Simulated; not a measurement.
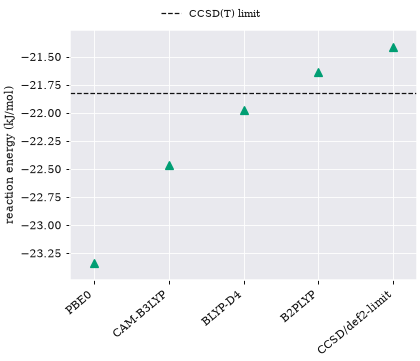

Electronic reaction energy of BH₂I (BI) + CH₄F₂Si (FC[SiH2]F) → CH₃BFI (FCBI) + SiH₃F (F[SiH3]) (SMILES in brackets) at several levels (functionals in def2-TZVPP unless a basis is named), isolated molecules at PBE0-D4 triple-zeta geometries, minima by their frequencies, no zero-point or thermal terms. The line is frozen-core CCSD(T) at the basis limit (MP2 extrapolated from triple and quadruple zeta, plus CCSD(T) less MP2 in a smaller set). B2PLYP holds a correlation term that converges slowly with the basis, so part of the distance to the limit is basis error. No dispersion term is added to PBE0, CAM-B3LYP and B2PLYP. Core potentials past Kr.

**What do zero-point energy and temperature add?**

Zero-point change −0.2 kJ/mol; at 298.15 K and 1 bar the CCSD(T) limit plus thermal terms gives an enthalpy of reaction of −22.8 and a free energy of −20.7 kJ/mol (harmonic PBE0-D4 modes, ideal gas).

**Give the values.**

| level | kJ/mol | less CCSD(T) limit |
| --- | --- | --- |
| PBE0 | −23.3 | −1.5 |
| CAM-B3LYP | −22.5 | −0.6 |
| BLYP-D4 | −22.0 | −0.2 |
| B2PLYP | −21.6 | 0.2 |
| CCSD/def2-limit | −21.4 | 0.4 |
| CCSD(T) limit | −21.8 | 0.0 |

Note: outer-core shells are correlated without core-valence functions, which makes the correlated values less sure; spin-orbit coupling is left out, and with I it can shift these values; one conformer of each flexible molecule.
